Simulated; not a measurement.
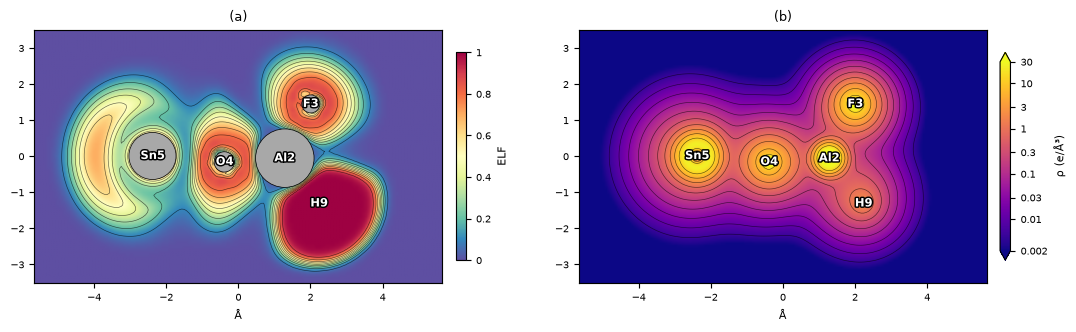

Figure 1: CH₄AlFOSn. (a) electron localisation function; (b) electron density on the plane of atoms O4, Al2 and H9. Grey discs cover the atomic cores in the ELF map.

Geometry: r2SCAN-D4/def2-SVP; core potentials replace the inner electrons of Sn.

Method: isolated molecule in a Gaussian basis; Kohn-Sham density functional theory, functional PBE0.

| atom | x (Å) | y (Å) | z (Å) |
| --- | --- | --- | --- |
| C | -1.5281 | -0.5216 | -1.8054 |
| Al | -2.1964 | -0.2490 | 2.5310 |
| F | -1.2111 | -1.3107 | 3.3567 |
| O | -1.6519 | 0.4205 | 1.0871 |
| Sn | -0.7393 | 1.1114 | -0.5521 |
| H | -2.6283 | -0.5363 | -1.7173 |
| H | -1.2519 | -0.4429 | -2.8683 |
| H | -1.1559 | -1.4826 | -1.4088 |
| H | -3.5995 | 0.0761 | 3.1590 |

Describe what can be read from this map.

Answer.
- The plane passes through Al, F, O, Sn and H nuclei.
- Al–F (1.67 Å): ρ is about 0.88 e/Å³ halfway; the ELF peaks at about 0.85 in the valence shell of F, 0.5 Å from its nucleus, and is about 0.40 at the midpoint.
- Al–O (1.68 Å): the density is about 0.91 e/Å³ at the midpoint; the ELF peaks at about 0.85 in the valence shell of O, 0.6 Å from its nucleus, and is about 0.45 at the midpoint.
- Sn–O (2.00 Å): ρ at the midpoint is about 0.73 e/Å³; the ELF peaks at about 0.85 in the valence shell of O, 0.5 Å from its nucleus, and drops to about 0.15 between the two atoms.
- Al–H (1.57 Å): the density is about 0.58 e/Å³ at the midpoint; the ELF climbs to about 1 towards the hydrogen.
- The ELF also peaks beside O4 and F3, away from the bonds: lone-pair regions.

The run behind this (9 atoms in its input) took 6 s (wall time) on 2 threads of Intel Xeon 6975P-C (Granite Rapids). Launch command: `dft run input.yaml --threads 2 --pin off --max-ram 4350MiB --events-out events.jsonl --progress --plain --runs-dir runs`. The host was shared, so the time is rough. The program was a development build.
